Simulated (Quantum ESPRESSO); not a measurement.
# Electron bands of GaN

A single layer of GaN with a hexagonal cell, flat; a = 3.214 Å in the plane. The bands below were taken from a PBE calculation by Quantum ESPRESSO (a plane-wave cutoff of 1415 eV). Dots are the computed points. Zero is the top of the valence band.

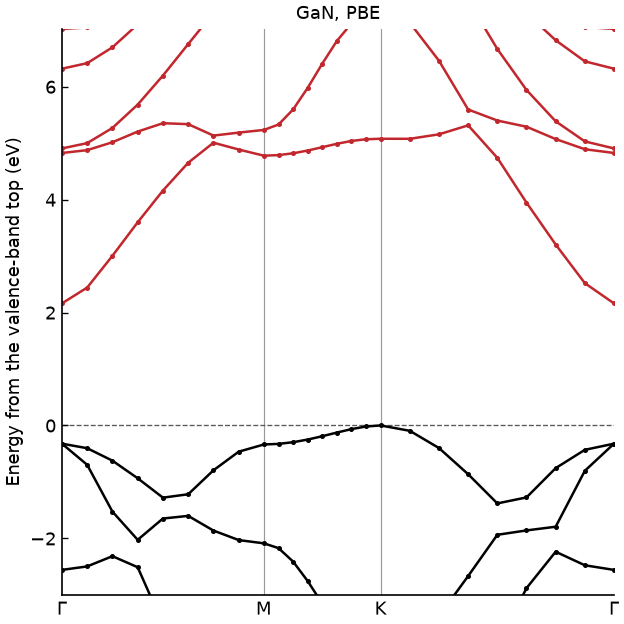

Along this path the valence-band top lies at K and the conduction-band bottom at Γ. That makes an indirect gap of 2.16 eV. Vertical transitions start at 2.48 eV, at Γ. Gaps from PBE tend to fall short of measured ones, often by a third or more.

Measured cost of this study's runs, whether or not they are used above (Quantum ESPRESSO's pw.x, PBE, GaN, 2 atoms, cutoff 104 Ry), all on 8 MPI ranks of Arm Neoverse V1, shared host:

| run | k-mesh | wall time |
| --- | --- | --- |
| SCF | 12×12×1 | 23 s |
| bands at fixed density | – | 8.1 s |

Each time is that of one step. Some steps read the files of earlier runs, which need not all be listed here.

[This study's Quantum ESPRESSO runs used version 7.5.]
